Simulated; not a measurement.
# Run report: CClF$_{2}$NOSi, geometry relaxation

System: CClF$_{2}$NOSi, SMILES O=C=N[Si](F)(F)Cl.
Method: RKS r2SCAN-D4/def2-SVP.

Figures and captions count atoms from 1; the log counts them from 0 in places.

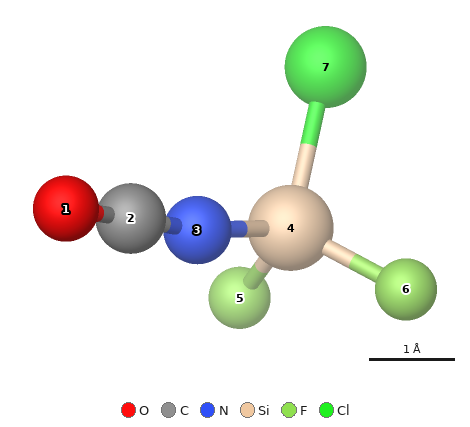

The input geometry (ball-and-stick view, seen at a tilt; atoms are numbered from 1 in the order of the input).

## Summary

| quantity | value |
| --- | --- |
| outcome | converged |
| total energy | −30393.8507 eV |
| mean-field energy | −30393.7991 eV |
| largest force (length of the vector) at the end | 0.003 eV/Å |
| hardware | 1 thread of Arm Neoverse V2, 24 GiB of memory available, shared host |
| wall time | 63 s |
| peak memory | 0.2 GiB |

## Input file
```yaml
crystal:
  periodic: [false, false, false]
  atoms:
    - { symbol: O, position_ang: [-1.756497, 1.880762, 1.687441] }
    - { symbol: C, position_ang: [-1.137532, 1.150373, 1.004545] }
    - { symbol: "N", position_ang: [-0.513299, 0.394926, 0.291011] }
    - { symbol: Si, position_ang: [0.527708, -0.618717, -0.574099] }
    - { symbol: F, position_ang: [0.609498, -0.12208, -2.106311] }
    - { symbol: F, position_ang: [-0.065849, -2.118282, -0.580112] }
    - { symbol: Cl, position_ang: [2.397271, -0.635081, 0.231824] }
basis:
  gaussian: { orbitals: def2-SVP }
hamiltonian:
  xc: r2scan
  dispersion: d4
output:
  forces: true
relax:
  f_tol: 0.003
  max_steps: 120
```

Command:
```bash
dft run input.yaml --threads 1 --pin off --max-ram 2560MiB --backend cpu --events-out ev --progress --plain --runs-dir out
```

## Log
```
The last accepted step is kept in [file] (removed where the run ends without a failure and the disk answers)
Engine: dft, aarch64-unknown-linux-gnu
Functional definition: r2SCAN
  parameter k0 = 0.174
  parameter k1 = 0.065
  parameter a1 = 4.9479
  exchange = r2scan_x(k0 = k0, k1 = k1, a1 = a1)
  correlation = r2scan_c
1160 factors; their error is unknown
mean field evaluation 1: about -30386.9026 eV, gradient 6.4e1 eV
mean field evaluation 2: about -30376.6963 eV, gradient 9.9e1 eV
mean field evaluation 4: about -30393.7536 eV, gradient 7.2e0 eV
mean field evaluation 8: about -30393.8555 eV, gradient 2.1e-1 eV
mean field evaluation 16: about -30393.7802 eV, gradient 3.4e-5 eV
mean field -30393.78024462 eV, -1116.9508223455 hartree, gradient 3.5e-5 eV, S^2 0.000000; 0 other end points of the search recorded, 0 dependent functions left out
the calculation of the forces begins
reference -30393.78025113 eV, -1116.9508225849 hartree; 35, 35 occupied and 71, 71 virtual orbitals, 1160 factors
relax step   1: F+E_penalty+E_count = -30393.83173464 eV  Δ(F+E_penalty+E_count) = +0.000e0 eV  max|allowed force component| = 6.288e-1 eV/Å  Δτ_max = 0.0000 Å  (28 SCF iters, accepted)
these checks for a lower state are left out or cut short: starts, cluster_reference, orbital_swaps, neighbouring_geometries, increment
1160 factors; their error is unknown
mean field -30393.79636271 eV, -1116.9514146746 hartree, gradient 1.3e-5 eV, S^2 0.000000; 0 other end points of the search recorded, 0 dependent functions left out
the calculation of the forces begins
reference -30393.79636922 eV, -1116.9514149137 hartree; 35, 35 occupied and 71, 71 virtual orbitals, 1160 factors
relax step   2: F+E_penalty+E_count = -30393.84799531 eV  Δ(F+E_penalty+E_count) = -1.626e-2 eV  max|allowed force component| = 2.685e-1 eV/Å  Δτ_max = 0.0161 Å  (32 SCF iters, accepted)
these checks for a lower state are left out or cut short: starts, cluster_reference, orbital_swaps, neighbouring_geometries, increment
1160 factors; their error is unknown
mean field -30393.79895572 eV, -1116.9515099660 hartree, gradient 1.2e-5 eV, S^2 0.000000; 0 other end points of the search recorded, 0 dependent functions left out
the calculation of the forces begins
reference -30393.79896224 eV, -1116.9515102054 hartree; 35, 35 occupied and 71, 71 virtual orbitals, 1160 factors
relax step   3: F+E_penalty+E_count = -30393.85062597 eV  Δ(F+E_penalty+E_count) = -2.631e-3 eV  max|allowed force component| = 6.493e-2 eV/Å  Δτ_max = 0.0069 Å  (32 SCF iters, accepted)
these checks for a lower state are left out or cut short: starts, cluster_reference, orbital_swaps, neighbouring_geometries, increment
1160 factors; their error is unknown
mean field evaluation 32: about -30393.8705 eV, gradient 1.8e-1 eV
mean field -30393.79903997 eV, -1116.9515130618 hartree, gradient 9.0e-6 eV, S^2 0.000000; 0 other end points of the search recorded, 0 dependent functions left out
the calculation of the forces begins
reference -30393.79904648 eV, -1116.9515133013 hartree; 35, 35 occupied and 71, 71 virtual orbitals, 1160 factors
relax step   4: F+E_penalty+E_count = -30393.85071393 eV  Δ(F+E_penalty+E_count) = -8.795e-5 eV  max|allowed force component| = 1.253e-2 eV/Å  Δτ_max = 0.0013 Å  (25 SCF iters, accepted)
these checks for a lower state are left out or cut short: starts, cluster_reference, orbital_swaps, neighbouring_geometries, increment
1160 factors; their error is unknown
mean field -30393.79904341 eV, -1116.9515131885 hartree, gradient 3.3e-5 eV, S^2 0.000000; 0 other end points of the search recorded, 0 dependent functions left out
the calculation of the forces begins
reference -30393.79904993 eV, -1116.9515134280 hartree; 35, 35 occupied and 71, 71 virtual orbitals, 1160 factors
relax step   5: F+E_penalty+E_count = -30393.85071830 eV  Δ(F+E_penalty+E_count) = -4.371e-6 eV  max|allowed force component| = 3.990e-3 eV/Å  Δτ_max = 0.0005 Å  (20 SCF iters, accepted)
these checks for a lower state are left out or cut short: starts, cluster_reference, orbital_swaps, neighbouring_geometries, increment
1160 factors; their error is unknown
mean field -30393.79905288 eV, -1116.9515135364 hartree, gradient 2.3e-5 eV, S^2 0.000000; 0 other end points of the search recorded, 0 dependent functions left out
the calculation of the forces begins
reference -30393.79905940 eV, -1116.9515137758 hartree; 35, 35 occupied and 71, 71 virtual orbitals, 1160 factors
relax step   6: F+E_penalty+E_count = -30393.85072436 eV  Δ(F+E_penalty+E_count) = -6.066e-6 eV  max|allowed force component| = 6.988e-3 eV/Å  Δτ_max = 0.0020 Å  (24 SCF iters, accepted)
these checks for a lower state are left out or cut short: starts, cluster_reference, orbital_swaps, neighbouring_geometries, increment
1160 factors; their error is unknown
mean field -30393.79907307 eV, -1116.9515142784 hartree, gradient 1.2e-5 eV, S^2 0.000000; 0 other end points of the search recorded, 0 dependent functions left out
the calculation of the forces begins
reference -30393.79907959 eV, -1116.9515145179 hartree; 35, 35 occupied and 71, 71 virtual orbitals, 1160 factors
relax step   7: F+E_penalty+E_count = -30393.85073487 eV  Δ(F+E_penalty+E_count) = -1.051e-5 eV  max|allowed force component| = 5.812e-3 eV/Å  Δτ_max = 0.0067 Å  (32 SCF iters, accepted)
these checks for a lower state are left out or cut short: starts, cluster_reference, orbital_swaps, neighbouring_geometries, increment
1160 factors; their error is unknown
mean field -30393.79907983 eV, -1116.9515145267 hartree, gradient 1.5e-5 eV, S^2 0.000000; 0 other end points of the search recorded, 0 dependent functions left out
the calculation of the forces begins
reference -30393.79908635 eV, -1116.9515147663 hartree; 35, 35 occupied and 71, 71 virtual orbitals, 1160 factors
relax step   8: F+E_penalty+E_count = -30393.85073593 eV  Δ(F+E_penalty+E_count) = -1.059e-6 eV  max|allowed force component| = 2.339e-3 eV/Å  Δτ_max = 0.0024 Å  (25 SCF iters, accepted)
1160 factors; their error is unknown
mean field evaluation 64: about -30377.4564 eV, gradient 9.7e1 eV
```

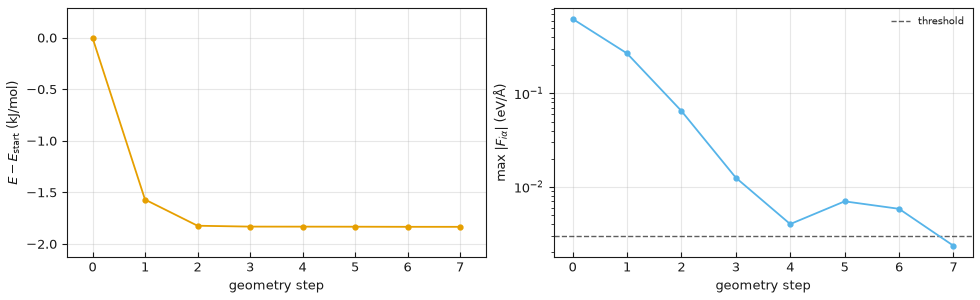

Progress of the relaxation, step by step (the first geometry is step 0 here and step 1 in the log).

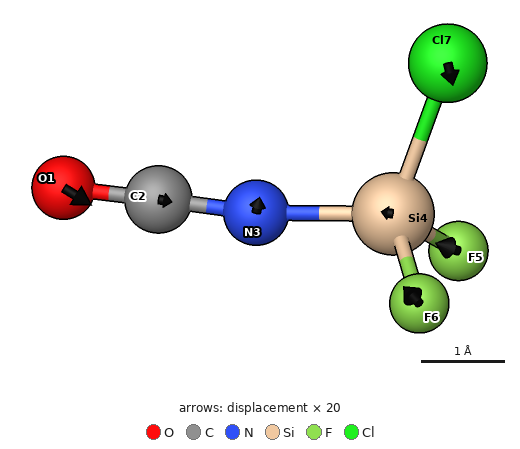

The starting structure with the displacements as black arrows, magnified 20 times (ball-and-stick view, seen at a tilt). The two geometries are laid on each other by the best rigid fit. The energy falls by 1.83 kJ/mol in 7 geometry steps. The largest force component goes from 0.63 to 0.0023 eV/Å. The atom that moves furthest after the best rigid fit is O1 (0.021 Å). By element the largest moves are O 0.021 Å, F 0.018 Å, Cl 0.015 Å, N 0.010 Å, C 0.009 Å, Si 0.008 Å. Among the contacts that change: Si4–F5 1.613 → 1.599 Å, Si4–Cl7 2.036 → 2.025 Å, N3–Si4 1.691 → 1.681 Å, O1–C2 1.176 → 1.166 Å. (Atoms are counted from 1 in the order of the input.)

```
mean field -30393.79907983 eV, -1116.9515145267 hartree, gradient 1.5e-5 eV, S^2 0.000000; 1 other end points of the search recorded, 0 dependent functions left out
the calculation of the forces begins
reference -30393.79908635 eV, -1116.9515147663 hartree; 35, 35 occupied and 71, 71 virtual orbitals, 1160 factors
Total energy: -30393.85074245 eV, -1116.9534130930 hartree
Atom 0 at    -1.753974     1.867928     1.671331 Å, force     0.001173    -0.000122     0.000397 eV/Å
Atom 1 at    -1.133348     1.144726     0.999013 Å, force    -0.001670    -0.000159    -0.001150 eV/Å
Atom 2 at    -0.504178     0.395417     0.296176 Å, force     0.001846    -0.000756     0.000087 eV/Å
Atom 3 at     0.523947    -0.613853    -0.569296 Å, force     0.002339    -0.001692    -0.001259 eV/Å
Atom 4 at     0.604880    -0.121778    -2.088411 Å, force    -0.001541     0.000835     0.000104 eV/Å
Atom 5 at    -0.064315    -2.100564    -0.575913 Å, force    -0.001638     0.000567     0.000311 eV/Å
Atom 6 at     2.388288    -0.639975     0.221399 Å, force    -0.000510     0.001327     0.001511 eV/Å
Dipole moment:     0.049694     0.037771     0.071413 e Å
```

## Trajectory as extended XYZ (Å, eV, eV/Å), 8 frames, from step=1 to step=8
```
7
Properties=species:S:1:pos:R:3:forces:R:3 step=1 energy=-30393.83173
O    -1.7565    1.8808    1.6874    0.5321  -0.6288  -0.5884
C    -1.1375    1.1504    1.0045   -0.1162   0.1311   0.1203
N    -0.5133    0.3949    0.2910   -0.2006   0.2822   0.2815
Si    0.5277   -0.6187   -0.5741   -0.1661  -0.0974  -0.2006
F     0.6095   -0.1221   -2.1063   -0.0175  -0.1775   0.5107
F    -0.0658   -2.1183   -0.5801    0.2111   0.4980  -0.0059
Cl    2.3973   -0.6351    0.2318   -0.2427  -0.0077  -0.1175
7
Properties=species:S:1:pos:R:3:forces:R:3 step=2 energy=-30393.84800
O    -1.7479    1.8708    1.6782    0.0375  -0.0425  -0.0392
C    -1.1335    1.1460    1.0006   -0.0451   0.0473   0.0420
N    -0.5130    0.3953    0.2917    0.1091  -0.1052  -0.0891
Si    0.5257   -0.6147   -0.5697   -0.2463  -0.0730  -0.2045
F     0.6096   -0.1214   -2.0962   -0.0209  -0.0925   0.2685
F    -0.0629   -2.1093   -0.5764    0.1006   0.2664  -0.0059
Cl    2.3834   -0.6348    0.2261    0.0651  -0.0004   0.0282
7
Properties=species:S:1:pos:R:3:forces:R:3 step=3 energy=-30393.85063
O    -1.7462    1.8685    1.6758   -0.0130   0.0161   0.0152
C    -1.1324    1.1442    0.9987   -0.0052   0.0029   0.0014
N    -0.5120    0.3936    0.2899    0.0409  -0.0320  -0.0235
Si    0.5240   -0.6142   -0.5698   -0.0649  -0.0072  -0.0382
F     0.6064   -0.1230   -2.0902    0.0047  -0.0128   0.0360
F    -0.0632   -2.1024   -0.5769    0.0201   0.0328   0.0011
Cl    2.3846   -0.6347    0.2267    0.0175   0.0002   0.0080
7
Properties=species:S:1:pos:R:3:forces:R:3 step=4 energy=-30393.85071
O    -1.7458    1.8686    1.6762    0.0019  -0.0012  -0.0008
C    -1.1322    1.1442    0.9988   -0.0041   0.0007  -0.0010
N    -0.5120    0.3933    0.2896    0.0073   0.0004   0.0040
Si    0.5229   -0.6143   -0.5704   -0.0125   0.0021  -0.0029
F     0.6068   -0.1236   -2.0897    0.0027   0.0002  -0.0015
F    -0.0625   -2.1020   -0.5772    0.0018  -0.0025   0.0005
Cl    2.3842   -0.6343    0.2270    0.0029   0.0004   0.0018
7
Properties=species:S:1:pos:R:3:forces:R:3 step=5 energy=-30393.85072
O    -1.7456    1.8687    1.6763    0.0011  -0.0003   0.0002
C    -1.1321    1.1442    0.9989   -0.0034  -0.0004  -0.0022
N    -0.5119    0.3933    0.2896    0.0040   0.0012   0.0036
Si    0.5225   -0.6143   -0.5706   -0.0024   0.0010   0.0001
F     0.6070   -0.1237   -2.0899    0.0006   0.0001  -0.0015
F    -0.0624   -2.1023   -0.5773    0.0001  -0.0016  -0.0002
Cl    2.3839   -0.6340    0.2273   -0.0001   0.0000   0.0000
7
Properties=species:S:1:pos:R:3:forces:R:3 step=6 energy=-30393.85072
O    -1.7473    1.8685    1.6753    0.0021  -0.0001   0.0008
C    -1.1323    1.1443    0.9989   -0.0070   0.0020  -0.0006
N    -0.5104    0.3937    0.2909    0.0063  -0.0015   0.0011
Si    0.5228   -0.6142   -0.5703   -0.0015   0.0006   0.0001
F     0.6066   -0.1233   -2.0896    0.0002   0.0001  -0.0016
F    -0.0628   -2.1019   -0.5770   -0.0004  -0.0015  -0.0003
Cl    2.3848   -0.6352    0.2261    0.0003   0.0003   0.0005
7
Properties=species:S:1:pos:R:3:forces:R:3 step=7 energy=-30393.85073
O    -1.7525    1.8679    1.6720    0.0033   0.0003   0.0019
C    -1.1327    1.1446    0.9991   -0.0058  -0.0012  -0.0044
N    -0.5053    0.3949    0.2949    0.0012   0.0016   0.0029
Si    0.5237   -0.6141   -0.5697    0.0009   0.0009   0.0015
F     0.6050   -0.1221   -2.0888    0.0003  -0.0005  -0.0005
F    -0.0643   -2.1009   -0.5762    0.0003  -0.0005  -0.0005
Cl    2.3873   -0.6385    0.2229   -0.0003  -0.0006  -0.0009
7
Properties=species:S:1:pos:R:3:forces:R:3 step=8 energy=-30393.85074
O    -1.7540    1.8679    1.6713    0.0012  -0.0001   0.0004
C    -1.1333    1.1447    0.9990   -0.0017  -0.0002  -0.0011
N    -0.5042    0.3954    0.2962    0.0018  -0.0008   0.0001
Si    0.5239   -0.6139   -0.5693    0.0023  -0.0017  -0.0013
F     0.6049   -0.1218   -2.0884   -0.0015   0.0008   0.0001
F    -0.0643   -2.1006   -0.5759   -0.0016   0.0006   0.0003
Cl    2.3883   -0.6400    0.2214   -0.0005   0.0013   0.0015
```
